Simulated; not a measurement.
# Angle-resolved view of an H-terminated Ge(111) film of 4 planes, part 2 of 2

How far below the vacuum do the levels of an H-terminated Ge(111) film of 4 planes lie, and where along the normal do they sit?

DFT, PBEsol, plane-wave PAW, scalar-relativistic; PAW set soft_1.

So far: The structure; Relaxation; Bands by layer.

## 3. Bands by layer (continued)

Peaks of A(k,E) at the labelled points: for each region the eleven nearest the zero at most, each over 6 % of that point's highest, and the highest may be left out; weight and spread sum the levels within three half widths or 0.3 eV, so near peaks share levels. Peaks of the spectral function, the first 40 of 72 rows:

```
point  weight on  E (eV)  A (1/eV)  weight near the peak  rms spread of levels (eV)
    K      total   -4.09     12.65                     2                          0
    K      total   -3.15     12.74                     2                          0
    K      total   -2.23     6.416                     1                          0
    K      total    3.05     8.265                     3                      0.056
    K      total    3.15     13.68                     3                      0.056
    K        top   -4.09      2.78                 0.439                          0
    K        top   -3.15     3.624                 0.569                          0
    K        top   -2.23     1.601                 0.249                          0
    K        top    3.05     2.437                 0.851                      0.057
    K        top    3.15     3.773                 0.851                      0.057
    K     middle   -4.09     7.079                  1.12                          0
    K     middle   -3.15     5.485                  0.86                          0
    K     middle   -2.23     3.207                   0.5                          0
    K     middle    3.05      3.39                 1.298                      0.055
    K     middle    3.15     6.124                 1.298                      0.055
    Γ      total   -6.83     6.339                     1                          0
    Γ      total   -4.89     6.331                     1                          0
    Γ      total   -1.61     6.396                     1                          0
    Γ      total   -0.71     12.65                     2                          0
    Γ      total    0.01      12.7                     2                          0
    Γ      total    0.73     6.428                     1                          0
    Γ      total    1.07     6.464                     1                          0
    Γ      total    3.19     6.706                     1                          0
    Γ      total    3.51     13.05                     2                          0
    Γ      total    4.09     14.49                     3                      0.041
    Γ        top   -4.89     2.316                 0.366                          0
    Γ        top   -1.61     1.787                  0.28                          0
    Γ        top   -0.71     2.143                 0.338                          0
    Γ        top    0.01     2.902                 0.458                          0
    Γ        top    0.73     1.325                 0.205                          0
    Γ        top    1.07     1.443                 0.223                          0
    Γ        top    3.19     2.303                  0.35                          0
    Γ        top    3.51     3.055                 0.464                          0
    Γ        top    4.01     3.115                 0.764                      0.043
    Γ        top    4.09     3.093                 0.764                      0.043
    Γ     middle   -6.83     2.425                 0.383                          0
    Γ     middle   -4.89     1.697                 0.268                          0
    Γ     middle   -1.61     2.818                 0.439                          0
    Γ     middle   -0.71     8.349                 1.322                          0
    Γ     middle    0.01     6.871                 1.081                          0
```

The DOS has structure finer than the step of the table below, so its rows give means over 2.5 eV, whole bins alone (the curve runs from -26.3 to 4.29 eV). Peaks (eV: height): total -24.21: 98.7; Ge 4p -4.11: 4.54, -3.21: 4.89, -2.01: 6.66, 3.19: 3.48; Ge 4s -10.21: 3.38, -9.31: 2.60, -8.11: 2.10, -6.91: 2.19; H 1s -4.11: 1.41, -3.41: 1.14, 3.19: 0.786, 3.99: 0.823; Ge 3d -24.21: 98.5.

DOS against E, zero at the valence-band maximum; means over each step; values in states/eV/cell:

```
E (eV)    total   Ge 4p    Ge 4s     H 1s    Ge 3d
 -25.0     16.0  0.0188  0.00757  0.00709     16.0
 -22.5  0.00136       0        0        0  0.00136
 -20.0        0       0        0        0        0
 -17.5        0       0        0        0        0
 -15.0        0       0        0        0        0
 -12.5    0.199  0.0237    0.166  0.00737        0
 -10.0     1.42   0.282     1.05   0.0822  0.00274
  -7.5     1.16   0.392    0.635    0.118  0.00295
  -5.0     1.07   0.627    0.194    0.231  0.00295
  -2.5     2.99    2.50    0.102    0.348  0.00849
   0.0    0.411   0.376   0.0283  0.00131  0.00139
   2.5     2.57    1.43    0.618    0.194  0.00512
```

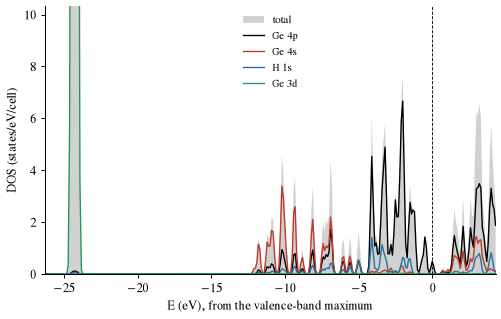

DOS against E. The peaks of deep states run off the scale.

Simulated valence spectra by photon energy, shown to 13 eV, since a deeper line would dwarf them at some energies; the 100 % can be that line's tail at the edge; this run's widths, added to any smearing of the DOS itself: Gaussian 0.15 eV, Lorentzian 0.05 eV plus 0.03 an eV of depth. Table of intensity by binding energy, zero at the valence-band maximum; values in % of the maximum within 13 eV:

```
binding energy (eV)  21.2 eV  40.8 eV  100 eV  1486.7 eV  9251.7 eV
                  0     6.29     5.48    11.7       7.93       3.59
                  2     96.3     97.3    95.6       94.5       52.7
                  4     62.1     75.4    56.0       43.9       24.0
                  6     9.54     18.2    32.8       21.7       26.3
                  8     11.2     26.2    51.8       36.8       49.0
                 10     10.1     33.2    78.3       59.3       84.1
                 12        -     8.59    36.7       17.4       22.1
```

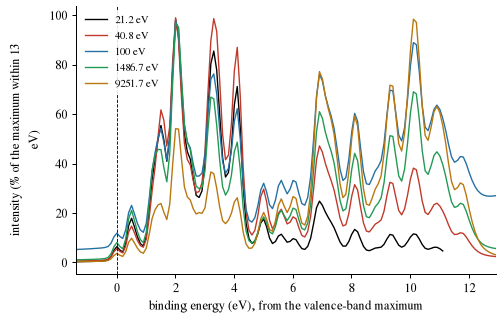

Intensity against binding energy.

Maxima picked by a test of local sharpness, so broad peaks and shoulders can be missing; peaks within 0.45 eV of a curve's cut are left out. Valence peaks, by row, the first 40 of 69 rows:

```
photon energy (eV)  binding energy (eV)  height (% of the maximum within 13 eV)  main shell  its share (%)
              21.2                10.13                                   11.71       Ge 4p          60.51
              21.2                9.334                                   11.56       Ge 4p          50.49
              21.2                8.134                                   13.54       Ge 4p          50.33
              21.2                6.884                                    24.8       Ge 4p          57.57
              21.2                6.034                                   9.809       Ge 4p          51.41
              21.2                5.584                                    11.6        H 1s          59.19
              21.2                4.984                                   17.83        H 1s             68
              21.2                4.084                                   72.27       Ge 4p          55.04
              21.2                3.284                                   85.86       Ge 4p          64.03
              21.2                2.034                                     100       Ge 4p          79.82
              21.2                1.534                                   55.63       Ge 4p          64.61
              21.2               0.4844                                   18.21       Ge 4p          98.31
              21.2             -0.01561                                   6.464       Ge 4p          97.08
              40.8                24.28                                   965.5       Ge 3d          99.83
              40.8                10.88                                   24.06       Ge 4s          64.63
              40.8                10.13                                    38.7       Ge 4s          63.16
              40.8                9.334                                   33.15       Ge 4s          54.73
              40.8                8.134                                   31.85       Ge 4s          45.41
              40.8                6.934                                   47.28        H 1s          37.61
              40.8                6.034                                   18.77        H 1s          43.09
              40.8                5.584                                   21.82        H 1s          53.59
              40.8                4.984                                   29.99        H 1s          68.85
              40.8                4.084                                   88.26        H 1s           62.7
              40.8                3.334                                   99.19        H 1s           56.7
              40.8                2.034                                     100       Ge 4p           61.3
              40.8                1.534                                   62.91        H 1s          53.29
              40.8               0.4844                                   14.95       Ge 4p          92.98
               100                24.28                                   18648       Ge 3d          99.99
               100                11.73                                    43.1       Ge 4s          48.19
               100                10.88                                   63.66       Ge 4s          63.37
               100                10.13                                   90.12       Ge 4s          70.39
               100                9.334                                   71.08       Ge 4s          65.94
               100                8.134                                    60.9       Ge 4s          61.44
               100                6.934                                    76.6       Ge 4s          59.96
               100                6.034                                    33.7       Ge 4s          47.52
               100                5.584                                   33.39       Ge 4s          45.57
               100                4.984                                   32.17       Ge 4s           34.7
               100                4.084                                   63.07       Ge 4p          51.27
               100                3.284                                   77.14       Ge 4p          57.88
               100                2.034                                     100       Ge 4p          64.35
```

From the valence-band maximum. Table of planar mean, electrostatic potential by z:

```
z (Å)  planar mean, electrostatic potential (eV)
    0                                       4.55
    2                                       4.55
    4                                       4.55
    6                                       4.42
    8                                      -1.56
   10                                      -1.22
   12                                      -7.13
   14                                       2.41
   16                                       4.54
   18                                       4.55
   20                                       4.55
```

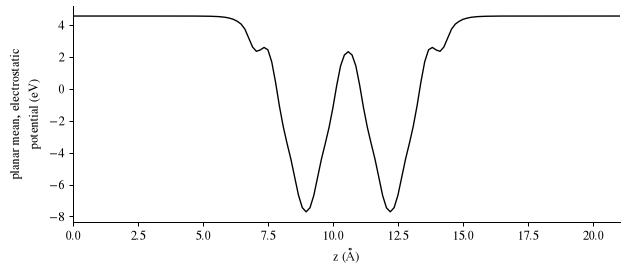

Planar mean, electrostatic potential against z.

Shapes are the site's partial DOS without matrix elements, which overweights lines from ligand s bands. Table of intensity by emission energy less the core level's binding energy, zero at the valence-band maximum; read off at these points; values in % of the unpolarised maximum:

```
emission energy less the core level's binding energy (eV)  Ge K-beta valence  Ge K-beta valence, E along x  Ge K-beta valence, E along y  Ge K-beta valence, E along z  Ge L3-N1
                                                    -25.0              0.997                          1.03                          1.03                         0.924     0.863
                                                    -22.5              0.884                         0.903                         0.903                         0.847     0.710
                                                    -20.0              0.931                         0.938                         0.938                         0.915     0.908
                                                    -17.5               1.32                          1.33                          1.33                          1.28      1.57
                                                    -15.0               2.22                          2.29                          2.29                          2.10      3.63
                                                    -12.5               5.63                          6.01                          6.01                          4.86      22.1
                                                    -10.0               15.8                          17.7                          17.7                          12.1      98.9
                                                     -7.5               24.8                          23.8                          23.8                          26.9      69.3
                                                     -5.0               41.5                          36.1                          36.1                          52.5      23.7
                                                     -2.5               99.3                          97.3                          97.3                           103      13.1
                                                      0.0               34.5                          38.9                          38.9                          25.5      2.08
```

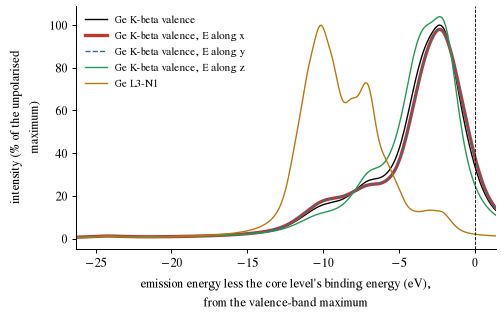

Intensity against emission energy less the core level's binding energy.

Table of broadened DOS, unweighted empty DOS by E, zero at the valence-band maximum; read off at these points:

```
E (eV)  broadened DOS, unweighted empty DOS (states/eV/cell)
 -0.96                                                     0
 -0.66                                                     0
 -0.46                                                     0
 -0.16                                                6.9e-5
  0.04                                               0.00130
  0.14                                               0.00424
  0.44                                                0.0495
  0.64                                                 0.112
  0.94                                                 0.228
  1.24                                                 0.793
  1.44                                                  1.40
  1.74                                                  1.59
  2.04                                                  1.58
  2.24                                                  1.55
  2.54                                                  2.11
  2.84                                                  3.90
  3.14                                                  5.15
  3.34                                                  4.17
  3.64                                                  2.60
```

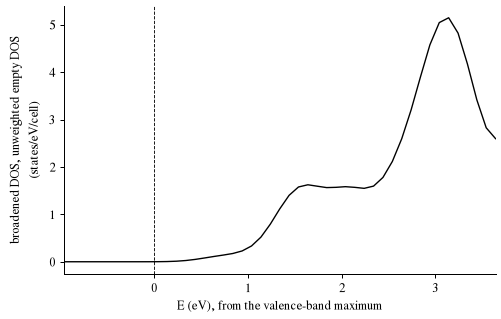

Broadened DOS, unweighted empty DOS, plotted against E.

The spectra weight each projected shell by its atomic cross section (Dirac–Hartree–Slater) and angular factor, for unpolarised light with the analyser at 54.7° from the beam. Broadening, on top of any smearing of the DOS itself: a Gaussian of 0.15 eV and a Lorentzian of 0.05 eV plus 0.03 times the binding energy (full widths), Fermi edge at 77 K. Each atom is damped by exp[−depth/(λ cos θ)], θ = 30° from the normal, λ from the universal curve. Curves are cut 10 eV under the photon energy, above any shell that the free atom's threshold puts out of reach, or at the lower edge of the window: 11.2 eV at 21.2 eV, 26.3 eV at 40.8 eV, 26.3 eV at 100 eV, 26.3 eV at 1486.7 eV and 26.3 eV at 9251.7 eV. Dipole terms alone, which is rough above 3 keV; no background, satellites or final-state effects.

Share of each shell in the spectrum's area (%), by photon energy:

```
shell  21.2 eV  40.8 eV  100 eV  1486.7 eV  9251.7 eV
 H 1s     33.8      9.0     0.2        0.0        0.0
Ge 4s      0.1      4.9     0.8        4.8       48.6
Ge 4p     66.1      7.9     0.5        4.6       13.7
Ge 3d      0.0     78.2    98.5       90.6       37.7
```

Regions along c: top from 12.4 to 18.1 Å, middle from 8.8 to 12.4 Å. The top region's edge passes close to a layer, so the weights are only a guide.

States with weight above 0.08 nearest the zero at K of the zone, within the window kept, -7.6 to 4.5 eV (levels that the program groups as degenerate share a row):

```
E (eV)  weight, total  weight, top  weight, middle
 -7.41           1.00         0.21            0.58
 -4.09           2.00         0.44            1.12
 -3.16           2.00         0.57            0.86
 -2.23           1.00         0.25            0.50
  3.03           1.00         0.30            0.39
  3.15           2.00         0.55            0.91
```

States with weight above 0.08 nearest the zero at Γ of the zone, within the window kept, -7.6 to 4.5 eV (levels that the program groups as degenerate share a row):

```
E (eV)  weight, total  weight, top  weight, middle
 -4.90           1.00         0.37            0.27
 -1.62           1.00         0.28            0.44
 -0.72           2.00         0.34            1.32
  0.00           2.00         0.46            1.08
  0.72           1.00         0.20            0.59
  1.06           1.00         0.22            0.55
  3.18           1.00         0.35            0.29
  3.50           2.00         0.46            1.07
  4.00           1.00         0.38            0.07
  4.09           2.00         0.38            1.23
```

States with weight above 0.08 nearest the zero at M of the zone, within the window kept, -7.6 to 4.5 eV (levels that the program groups as degenerate share a row):

```
E (eV)  weight, total  weight, top  weight, middle
 -7.21           1.00         0.22            0.56
 -4.10           1.00         0.29            0.41
 -3.55           1.00         0.29            0.41
 -2.35           1.00         0.17            0.65
 -2.17           1.00         0.26            0.47
 -1.49           1.00         0.23            0.54
  1.39           1.00         0.19            0.62
  1.55           1.00         0.25            0.51
  2.40           1.00         0.28            0.44
  3.97           1.00         0.31            0.39
```

The largest force component on a free atom is 0.004 eV/Å, so the atoms are at rest for these settings too.

## 4. Results

| Quantity | Value |
| --- | --- |
| ionisation potential | 4.55 eV |
| electron affinity (Kohn–Sham) | 3.83 eV |

The valence top of an H-terminated Ge(111) film of 4 planes lies 4.55 eV below the vacuum and the lowest empty level 3.83 eV. The gap on the path is direct at Γ. These regions are too coarse for a count of the upper face's surface states. At 21.2 eV the valence spectrum has its highest listed peaks within 10.8 eV at 1.5 eV (Ge 4p), 2.0 eV (Ge 4p), 3.3 eV (Ge 4p) and 4.1 eV (Ge 4p). At 1486.7 eV the valence spectrum has its highest listed peaks within 13 eV at 2.0 eV (Ge 4p), 3.2 eV (Ge 4p), 6.9 eV (Ge 4s), 9.3 eV (Ge 4s) and 10.1 eV (Ge 4s), and the deeper Ge 3d line at 24.3 eV is higher still (without the spin–orbit splitting that a measurement shows). The shell named is the one with most of the intensity, cross sections included, not always the one with most states there. In the main run, from 1486.7 eV towards hard X-rays the Ge 4s share grows by 44 points, as its cross section falls more slowly with photon energy than those of the shells it gains on. Semilocal functionals put filled localised shells such as Ge 3d too near the top of the filled states. The slab's own atoms span 4.0 Å, so bulk bands appear as a few quantum-well levels, and states of the two faces can mix. The affinity uses the Kohn–Sham gap, which is too small, so the true affinity is lower and the true ionisation potential usually higher.

Wall times of the underlying runs (PBEsol, Ge2H, 6 atoms, k-mesh 6×6×1, cutoff 420 eV), all on 4 threads of AMD EPYC (Zen 3), shared host:

| run | wall time |
| --- | --- |
| relaxation of atoms | 14 s |
| SCF, states at listed k-points and DOS | 17 s |

[Logs are printed without paths, hosts, clocks, repeated set-up lines and the standing remarks that a program may print on its own settings, such as how far it seeks lower states.]

[Hosts, paths, dates, database ids (printed as entryN), source tags and the programs' standing remarks are cut or masked in the printed files.]

[Maps of the electrostatic potential energy from the program leave out the sawtooth potential of an applied field or a dipole correction, so their vacuum need not be flat; work functions include it.]
